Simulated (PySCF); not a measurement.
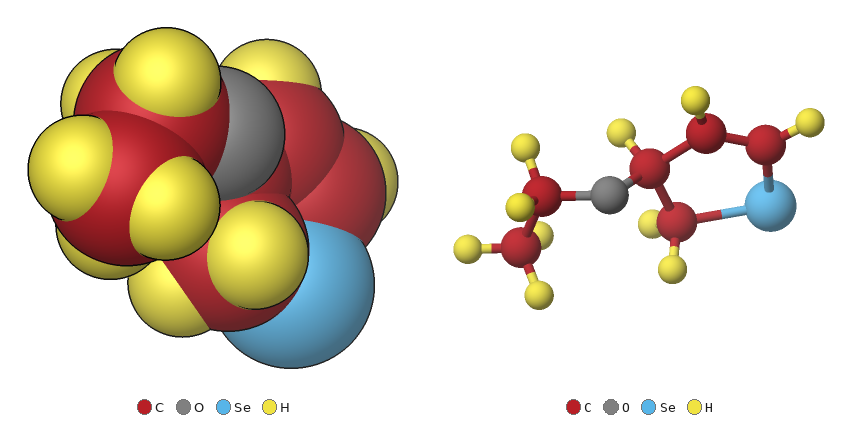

Both panels show the same species.

The computed structure is the end point of a GFN2-xTB optimisation. No frequency run is at hand to confirm it as a minimum.

Question: Give the formula.

Answer: C₆H₁₀OSe, 18 atoms: 6 carbon, 10 hydrogen, 1 oxygen and 1 selenium.

Question: Count the bonded pairs by element.

Answer: 10 C–H, 4 C–C, 2 C–O, 2 C–Se.

Question: What is its SMILES?

Answer: CCO[C@H]1C=C[Se]C1

Question: Describe its rings.

Answer: Independent rings (smallest set): 1 of 5 members.

The parts below concern this one geometry. Atoms keep their numbers from picture to picture.

**Symmetry**

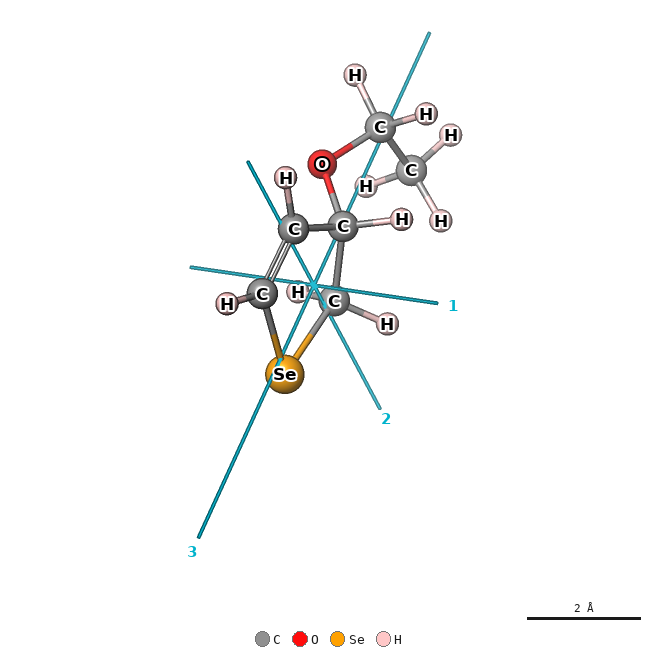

The three principal axes of inertia are drawn and numbered. Atoms fade into the background with distance from the viewer. No frequency run is at hand to confirm it as a minimum. Masses are those of the most abundant isotopes; constants are for the rigid equilibrium geometry.

Question: Which line is the a axis (least moment of inertia), which b and which c?

Answer: a is line 3, b is line 2, c is line 1; the moments are 147, 702, 825 u Å².

Question: Classify the rotor and give the rotational constants (MHz).

Answer: An asymmetric top (C1): A = 3428, B = 720, C = 612 MHz. Ray's parameter κ is −0.92, close to the prolate limit.

**NMR shielding**

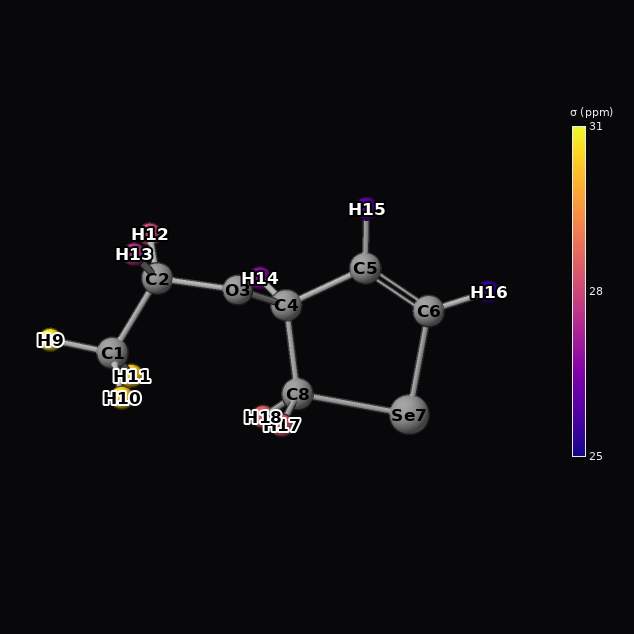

Atoms are coloured by their isotropic NMR shieldings (H only, the others grey). No frequency run is at hand to confirm it as a minimum. Level of theory: GIAO PBE0/pcSseg-1 NMR shielding, non-relativistic, gas phase (PySCF 2.14.0).

List the isotropic NMR shieldings of the H atoms.

```
atom  σ (ppm)
  H9    30.79
 H10    30.44
 H11    30.38
 H12    28.13
 H13    27.54
 H14    26.70
 H15    26.07
 H16    25.44
 H17    28.45
 H18    28.46
```

**Charges**

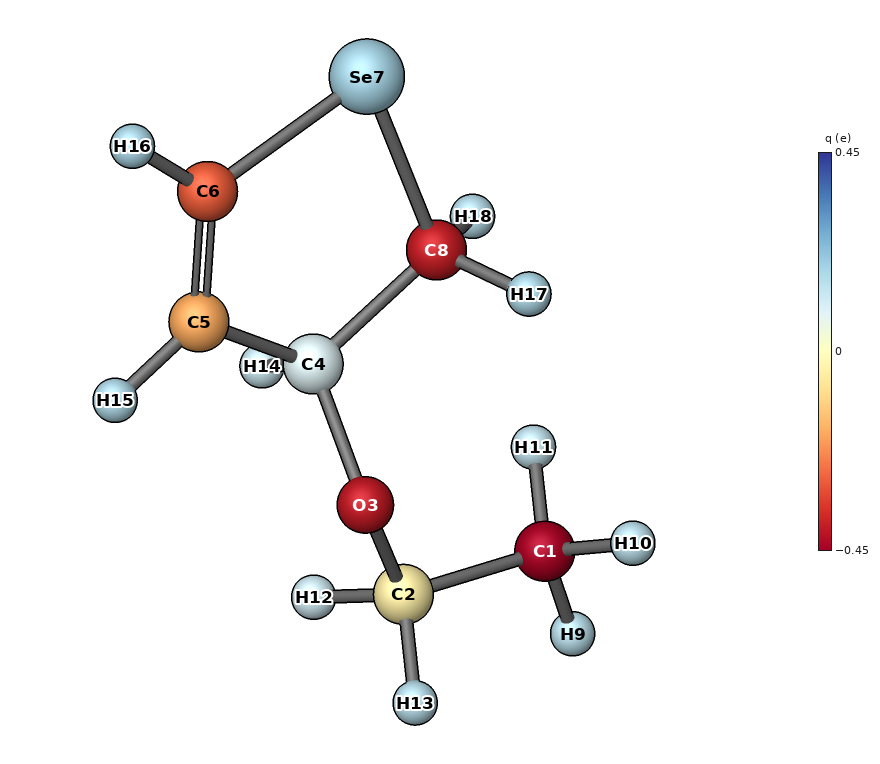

Atoms are coloured by their IAO charges. No frequency run is at hand to confirm it as a minimum. Properties computed with PBE0/pcSseg-1, gas phase (PySCF 2.14.0).

List the IAO charges.

```tsv
atom	value (e)
C1	−0.44
C2	−0.04
O3	−0.40
C4	0.09
C5	−0.18
C6	−0.29
Se7	0.18
C8	−0.39
H9	0.15
H10	0.15
H11	0.14
H12	0.11
H13	0.15
H14	0.12
H15	0.16
H16	0.17
H17	0.17
H18	0.15
```

**Electronic properties**

No frequency run is at hand to confirm it as a minimum. Properties computed with PBE0/pcSseg-1, gas phase (PySCF 2.14.0).

What does the calculation give?

- dipole moment: 2.04 D
- HOMO energy (Kohn–Sham orbital): −5.82 eV
- LUMO energy (Kohn–Sham orbital): 0.08 eV
- HOMO–LUMO gap: 5.90 eV

**Quadrupole coupling**

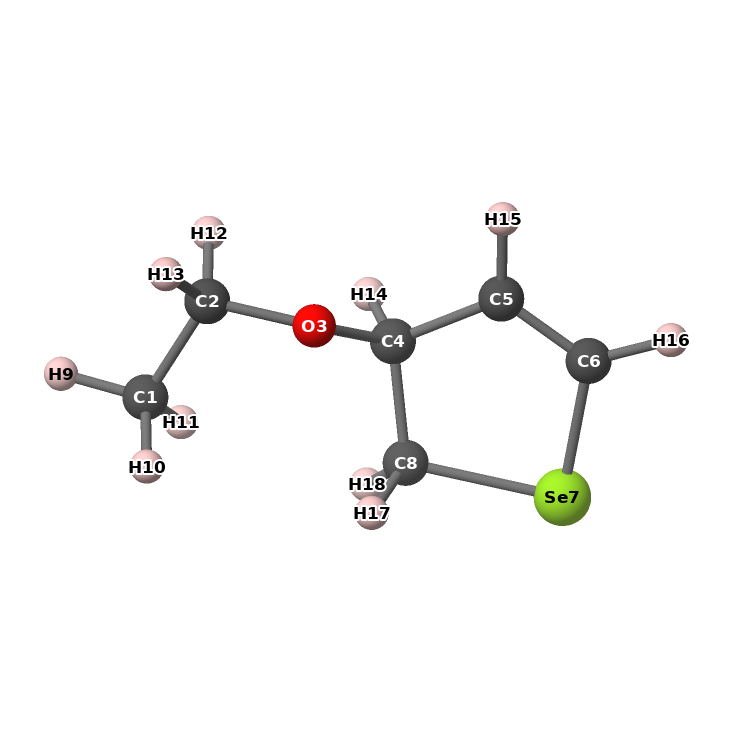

No frequency run is at hand to confirm it as a minimum. Electric field gradients from the ground-state density, PBE0/pcSseg-1 (PySCF 2.14.0), non-relativistic apart from any core potentials.

Give the largest field-gradient component, the quadrupole coupling constant and the asymmetry for 17O at O3 (Q = −25.6 mb).

```json
{"atom": "O3", "V_zz (a.u.)": "2.018", "e²qQ/h (MHz)": "−12.14", "η": "0.92"}
```

The geometry is semi-empirical. Around Se such bond lengths and angles can be off by a tenth of an ångström or more and by several degrees, and values that hang on the shape move with them.

Time and hardware: the PBE0/pcSseg-1 NMR shielding run behind this (18 atoms in its input) took 29 s on one thread (processor not recorded).
